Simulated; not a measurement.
# TlGaSe2: a single-point run

The task is a single-point run on TlGaSe2. The structure is shown as the input types it. The cell is built on a prototype (ordering on rocksalt) and needn't be the phase found in nature.

Method: density functional or hybrid calculation with the settings of its input, plane waves (as first typed).

## 1. Starting point

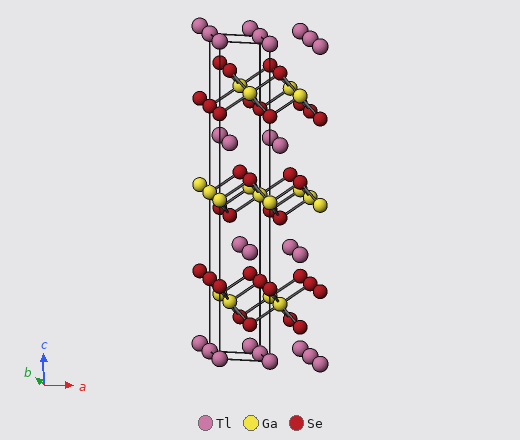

Start, viewed slightly off an axis; thallium pink, gallium yellow, selenium red. 2×2×1 cells are drawn. Atoms on the faces are drawn again on the opposite ones. The cell drawn here is the conventional one.

The input asks for a charge of +2 e on the cell.

As a file:

```cif
data_structure
_symmetry_space_group_name_H-M 'P 1'
_symmetry_Int_Tables_number 1
_cell_length_a 8.0077
_cell_length_b 8.0077
_cell_length_c 8.0077
_cell_angle_alpha 27.668
_cell_angle_beta 27.668
_cell_angle_gamma 27.668
_cell_volume 97.74
loop_
_atom_site_label
_atom_site_type_symbol
_atom_site_fract_x
_atom_site_fract_y
_atom_site_fract_z
_atom_site_occupancy
Tl1 Tl 0.00000 0.00000 0.00000 1
Ga1 Ga 0.50000 0.50000 0.50000 1
Se1 Se 0.22817 0.22817 0.22817 1
Se2 Se 0.77183 0.77183 0.77183 1
```

## 2. Input and run

The input, input.yaml:

```yaml
crystal:
  lattice:
    - [1.9147089251, 1.1054577134, 7.6964507798]
    - [-1.9147089251, 1.1054577134, 7.6964507798]
    - [0.0, -2.2109154267, 7.6964507798]
  atoms:
    - { symbol: Tl, position: [1.0, 0.0, 0.0] }
    - { symbol: Ga, position: [0.5, 0.5, 0.5] }
    - { symbol: Se, position: [0.2281699501, 0.2281699501, 0.2281699501] }
    - { symbol: Se, position: [0.7718300499, 0.7718300499, 0.7718300499] }
kpoints:
  mp_grid: { grid: [6, 6, 6] }
hamiltonian:
  xc: pbe
scf:
  occupations: { method: fermi_dirac, width: 0.02 }
  n_extra_bands: 5
  max_iter: 65
output:
  forces: true
  stress: true
  eigenvalues: true
total_charge: 2
```

Started as:

```console
dft run input.yaml --threads 4 --pin off --max-ram 3686MiB --backend cpu --events-out ev --progress --plain --runs-dir out
```

The program printed:

```text
Warning: RAYON_NUM_THREADS=4 ignored (pool sized by the plan → 4); use --threads N
basis.fft_grid_basis auto: the FFT boxes are laid along the combinations [[1, 0, -1], [0, 1, -1], [0, 0, 1]] of the cell's own vectors, 3.829, 3.829 and 8.008 Å long. The dense box has 27×27×54 points. Along the cell's own vectors, as sized, it would have 54×54×54, 4.00 times as many. Of the 12 symmetry operations that the crystal satisfies within crystal.symmetry.tolerance (time reversal apart; of a slab, those that keep its plane) the dense box along the cell's own vectors carries 12, and the one as laid loses 8 of those. basis.fft_grid_basis: typed keeps the cell's own vectors: state it where this run's energies or levels are differenced outside the engine with another run's, or held beside a run that keeps those vectors.
scf.n_extra_bands = 5 over 28 filled bands (N_el = 56.0): the run solves 33 bands
Engine: dft, aarch64-unknown-linux-gnu
Pseudopotentials: kind: paw
Pseudopotential: Tl, paw, valence charge 13, recommended cutoff 420 eV (normal), Tl.paw
Pseudopotential: Ga, paw, valence charge 13, recommended cutoff 420 eV (normal), Ga.paw
Pseudopotential: Se, paw, valence charge 16, recommended cutoff 420 eV (normal), Se.paw
Functional definition: PBE
  parameter kappa = 0.804
  parameter beta = 0.06672455060314922
  exchange = pbe_x(kappa = kappa, mu = beta*pi^2/3)
  correlation = pbe_c(beta = beta)
Crystal: 4 atoms, lattice volume = 97.743 Å³
Basis set: ecut = 420 eV, 1921 PW (Γ), FFT grids on a1−a3, a2−a3, a3, exchange–correlation on 54×54×108 points (8 copies of the dense FFT grid, shifted against one another)
Bands: 33, of which v1, the nominal top of the filled ones, is band 28 counted from 1 (27 counted from 0)
Symmetry: 12 space group operations
Space group: R-3m (ITA 166), of the structure as read, at distance tolerance 4.6e-5 Å
k-points: 32 of 216
Non-local potential: Tl, projectors of the file, l = 0: 2, l = 1: 2, l = 2: 2, l = 3: 1
Non-local potential: Ga, projectors of the file, l = 0: 2, l = 1: 2, l = 2: 3, l = 3: 1
Non-local potential: Se, projectors of the file, l = 0: 2, l = 1: 2, l = 2: 3, l = 3: 1
PAW form: soft (Blöchl's): semilocal exchange-correlation on the pseudo side does not see the compensation charge
PAW one-centre angular grid: Tl, 590 points (default); XC on 64 Gauss nodes
PAW one-centre angular grid: Ga, 590 points (default); XC on 64 Gauss nodes
PAW one-centre angular grid: Se, 590 points (default); XC on 64 Gauss nodes
Initial density: superposition of atomic densities (neutral atoms scaled as one to the charged cell's electrons: chi_scale 0, normalization atom), corrected by the library's trained network
Initial wavefunctions: pseudopotential atomic-orbital guess
Functional: x = pbe(κ = 0.804, μ = 0.2195149727645171), c = pbe(β = 0.06672455060314922)
SCF iter   1: F=—  HF=-26188.540733 eV  |F-HF|=—  |Δ(HF+E_count)|=         —  Δρ=1.08e-1  dr2=1.57e1  ethr=1.77e-3  ⟨swp⟩=6.5  Hψ=4560  notcnv=0
preconditioner: auto → LDOS  [metal: Δε(μ)=0.011 eV  Ē_g=14.357 eV  σ=0.020 eV  W_gap=0.13  n_scr=30 (ndim 8)  ℏωp=22.5 eV  f_vac=0.017  D(μ)=4.83/eV (n_scr^D=42)  β→1.0]
SCF iter   2: F=—  HF=-26184.194512 eV  |F-HF|=—  |Δ(HF+E_count)|=    4.35e0  Δρ=6.07e-2  dr2=2.48e0  ethr=1.77e-3  ⟨swp⟩=3.9  Hψ=3094  notcnv=0  defer=16
SCF iter   3: F=—  HF=-26183.320569 eV  |F-HF|=—  |Δ(HF+E_count)|=   8.74e-1  Δρ=2.19e-2  dr2=4.18e-1  ethr=1.77e-3  ⟨swp⟩=3.1  Hψ=3039  notcnv=0  defer=10
SCF iter   4: F=—  HF=-26183.002598 eV  |F-HF|=—  |Δ(HF+E_count)|=   3.18e-1  Δρ=6.42e-3  dr2=8.28e-2  ethr=7.46e-4  ⟨swp⟩=2.4  Hψ=2057  notcnv=0  defer=6
SCF iter   5: F=—  HF=-26182.984411 eV  |F-HF|=—  |Δ(HF+E_count)|=   1.82e-2  Δρ=2.15e-3  dr2=1.22e-2  ethr=1.48e-4  ⟨swp⟩=2.9  Hψ=1621  notcnv=0  defer=6
SCF iter   6: F=—  HF=-26182.983663 eV  |F-HF|=—  |Δ(HF+E_count)|=   7.48e-4  Δρ=8.37e-4  dr2=1.33e-3  ethr=2.18e-5  ⟨swp⟩=2.9  Hψ=1834  notcnv=0  defer=6
SCF iter   7: F=—  HF=-26182.983393 eV  |F-HF|=—  |Δ(HF+E_count)|=   2.70e-4  Δρ=2.61e-4  dr2=7.32e-5  ethr=2.38e-6  ⟨swp⟩=2.8  Hψ=1576  notcnv=0  defer=6
SCF iter   8: F=—  HF=-26182.983367 eV  |F-HF|=—  |Δ(HF+E_count)|=   2.57e-5  Δρ=7.81e-5  dr2=9.45e-6  ethr=1.31e-7  ⟨swp⟩=2.0  Hψ=1960  notcnv=0  defer=6
SCF iter   9: F=—  HF=-26182.983366 eV  |F-HF|=—  |Δ(HF+E_count)|=   1.36e-6  Δρ=2.06e-5  dr2=2.77e-7  ethr=1.69e-8  ⟨swp⟩=2.0  Hψ=1943  notcnv=0  defer=6
SCF iter  10: F=-26182.983366 eV  HF=-26182.983366 eV  |F-HF|=2.03e-8  |Δ(HF+E_count)|=   9.74e-8  Δρ=6.28e-6  dr2=3.09e-8  ethr=1.79e-10  ⟨swp⟩=6.0  Hψ=4763  notcnv=0
SCF 1 converged in 10 iterations: F = -26182.983366 eV  dr2 = 3.09e-8
SCF converged after 10 iterations
Free energy (F): -26182.983366 eV
Harris-Foulkes:  -26182.983366 eV  (|F-HF|=2.03e-8)
Internal energy: -26182.975057 eV  (E = F + TS)
E sigma→0 (E₀):  -26182.979211 eV
Entropy (-TS):   -0.008309 eV (-2.077 meV/atom)
Fermi energy:    7.542230 eV
--- Per-component energies (eV) ---
  E_band       = -828.398027
  E_kinetic    = 657.058837
  E_local      = -8148.236905  (includes V_loc(G=0)·N_el)
  E_nonlocal   = -445.119796
  E_hartree    = 3867.466372
  E_xc         = -484.274698
  E_vxc        = -365.488200  (∫ρ·V_xc dr)
  E_paw        = -15983.642109  (= ΣΔE_a)
  E_vpaw       = -261.549739  (= ΣTr[D̂ρ^β])
  E_aug_tail   = -0.001300  (compensation charges beyond the density's cutoff)
  E_ewald      = -5646.225458
  E_smearing   = -0.008309  (= −TS)
  E_closure    = -0.000000  (closes the sum)
  E_deformation_potential = 29.013699  (in the stress; not in F)
  Σ components = -26182.983366   (vs F -26182.983366, Δ=0.00e0)
--- Forces (eV/Å), atoms counted from 1 ---
  atom   1  Tl     0.00000000    -0.00000000    -0.00000000
  atom   2  Ga     0.00000000     0.00000000    -0.00000000
  atom   3  Se     0.00000000     0.00000000     0.15023193
  atom   4  Se     0.00000000    -0.00000000    -0.15023193
  max |Σ_I F_I| component: 2.78e-17 eV/Å
--- Stress (GPa, compression-positive) ---
        2.517577      -0.000000      -0.000000
       -0.000000       2.517577      -0.000000
       -0.000000      -0.000000       1.226247
  P = ⅓ Tr σ = 2.0871 GPa (20.871 kbar)
--- Band table (eV; the first three rows and the last of 32) ---
  k-point 0: bands = ["-39.6765", "-39.6765", "-39.6764", "-39.6764", "-39.6593", "-39.6593", "-39.6587", "-39.6587", "-39.6516", "-39.6515", "-6.1239", "-6.1239", "-6.0974", "-6.0522", "-6.0522", "-5.6125", "-4.4050", "-1.7655", "-1.7655", "-1.7632", "-1.6436", "-1.6436", "1.6293", "5.1532", "6.6110", "7.4714", "7.4714", "7.6104", "7.6104", "10.9071", "11.6782", "13.2505", "13.2505"]
  k-point 1: bands = ["-39.6765", "-39.6764", "-39.6763", "-39.6763", "-39.6593", "-39.6593", "-39.6588", "-39.6587", "-39.6515", "-39.6514", "-6.1869", "-6.1186", "-6.0768", "-6.0567", "-6.0494", "-5.3972", "-4.2306", "-1.7824", "-1.7231", "-1.7187", "-1.6580", "-1.6508", "1.9768", "4.3870", "5.8448", "6.8100", "6.9869", "7.6059", "7.7510", "10.6436", "12.6223", "13.6120", "13.8573"]
  k-point 2: bands = ["-39.6765", "-39.6763", "-39.6761", "-39.6760", "-39.6594", "-39.6593", "-39.6589", "-39.6587", "-39.6514", "-39.6513", "-6.2949", "-6.1118", "-6.0688", "-6.0474", "-6.0399", "-4.8312", "-3.9155", "-1.8188", "-1.6942", "-1.6722", "-1.6488", "-1.6159", "2.4546", "3.4748", "4.3729", "6.1156", "6.7596", "7.5443", "7.5635", "9.5644", "11.5483", "13.2515", "14.1643"]
  k-point 31: bands = ["-39.6765", "-39.6765", "-39.6764", "-39.6764", "-39.6593", "-39.6593", "-39.6587", "-39.6587", "-39.6516", "-39.6515", "-6.1239", "-6.1239", "-6.0962", "-6.0522", "-6.0522", "-5.5659", "-4.5006", "-1.7655", "-1.7655", "-1.7589", "-1.6436", "-1.6436", "2.6391", "3.1115", "7.5088", "7.5088", "7.5626", "7.5626", "8.8430", "9.5422", "12.0401", "13.4920", "13.4921"]
```

Wall time 4.5 s (4 threads of Arm Neoverse N1, shared host); peak memory 0.47 GiB.

## 3. Can this be trusted?

This run ends as converged. That alone doesn't make the input a sound one.

In the input, total_charge is 2. With this charge the calculation describes a differently charged system.

The test: delete total_charge (the default then holds).

## 4. Second run, to compare

Level of this run: DFT, PBE, plane waves, PAW.

Other changes include scf.max_iter, output requests.

input.yaml: that of step 2 with these lines changed.

```diff
@@ -17,3 +17,2 @@
   n_extra_bands: 5
-  max_iter: 65
 output:
@@ -22,2 +21,5 @@
   eigenvalues: true
-total_charge: 2
+  write_density: true
+  write_potential: true
+  elf: true
+  volumetric_format: npy
```

Started as:

```console
dft run input.yaml --threads 4 --pin off --max-ram 3686MiB --backend cpu --events-out ev --progress --plain --runs-dir out
```

From the output:

```text
[...]
Basis set: ecut = 420 eV, 1921 PW (Γ), FFT grids on a1−a2, a2, −a2+a3, exchange–correlation on 54×108×54 points (8 copies of the dense FFT grid, shifted against one another)
[...]
k-points: 32 of 216
[...]
SCF iter   1: F=—  HF=-26166.995480 eV  |F-HF|=—  |Δ(HF+E_count)|=         —  Δρ=1.22e-3  dr2=1.19e-3  ethr=1.77e-3  ⟨swp⟩=6.4  Hψ=4230  notcnv=0
preconditioner: auto → LDOS  [insulator: Δε(μ)=0.276 eV  Ē_g=12.883 eV  σ=0.020 eV  W_gap=0.78  n_scr=30 (ndim 8)  ℏωp=23.2 eV  f_vac=0.017  D(μ)=0.75/eV (n_scr^D=2)  ε∞_Penn≈4.2  β→1.0]
SCF iter   2: F=—  HF=-26166.995701 eV  |F-HF|=—  |Δ(HF+E_count)|=   2.21e-4  Δρ=6.31e-4  dr2=5.53e-4  ethr=2.04e-6  ⟨swp⟩=2.2  Hψ=2410  notcnv=0  defer=29
[...]
SCF iter   5: F=—  HF=-26166.995394 eV  |F-HF|=—  |Δ(HF+E_count)|=   1.12e-6  Δρ=1.60e-5  dr2=2.67e-7  ethr=1.11e-8  ⟨swp⟩=2.0  Hψ=1667  notcnv=0  defer=29
SCF iter   6: F=-26166.995394 eV  HF=-26166.995394 eV  |F-HF|=1.69e-8  |Δ(HF+E_count)|=   1.82e-8  Δρ=4.17e-6  dr2=1.49e-8  ethr=1.72e-10  ⟨swp⟩=10.8  Hψ=8100  notcnv=0
[...]
SCF converged after 6 iterations
Free energy (F): -26166.995394 eV
[...]
E sigma→0 (E₀):  -26166.994906 eV
[...]
Fermi energy:    8.832398 eV
[...]
  P = ⅓ Tr σ = 1.6061 GPa (16.061 kbar)
[...]
```

Run time: 4.8 s. Hardware: 4 threads of Arm Neoverse N1, shared host; peak memory 0.47 GiB.

Axes a, b and c in the maps are those of this run's conventional cell (a, b, c = 3.829, 3.829, 23.089 Å).

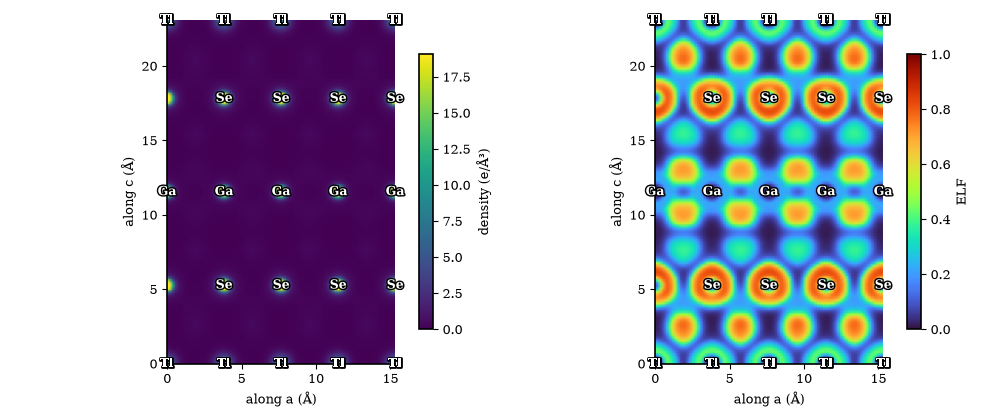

Density (left) and ELF (right) in a lattice plane of the grid's cell (edges 3.83 and 23.09 Å, at 0.000 of the third edge), which holds Tl and Ga and Se. Only atoms in the plane are labelled; the density scale stops at 19.06 e/Å³. Both are smooth fields of the valence electrons: close to the nuclei they are not physical.

The highest ELF values outside the cores: 0.82 in the shell around Se, 0.9 Å from Se; 0.82 beside Se, off the lines to its neighbours, 0.9 Å from Se; 0.82 on the Se–Ga line, 0.9 Å from Se.

```
       run     ending   energy change  pressure (GPa)  gap (eV)  force (eV/Å)  cycles   time
 first try  converged  not comparable             2.1      0.00          0.15      10  4.5 s
second try  converged               -             1.6      0.00          0.15       6  4.8 s
```

## 5. What came out

```
                           quantity                      value
                          first try   converged, 10 SCF cycles
                 fault in the input               wrong charge
                         second try    converged, 6 SCF cycles
energy (zero set by the potentials)             -26166.9954 eV
                           pressure                   1.61 GPa
                    gap on the mesh  none (metal on this mesh)
                      largest force                 0.152 eV/Å
```

Both runs converge, but their results differ; on mending, the pressure goes from 2.1 to 1.6 GPa. Only the second answers the question as it was meant. The largest force in the second run is 0.152 eV/Å, so the atoms are not at their relaxed places.
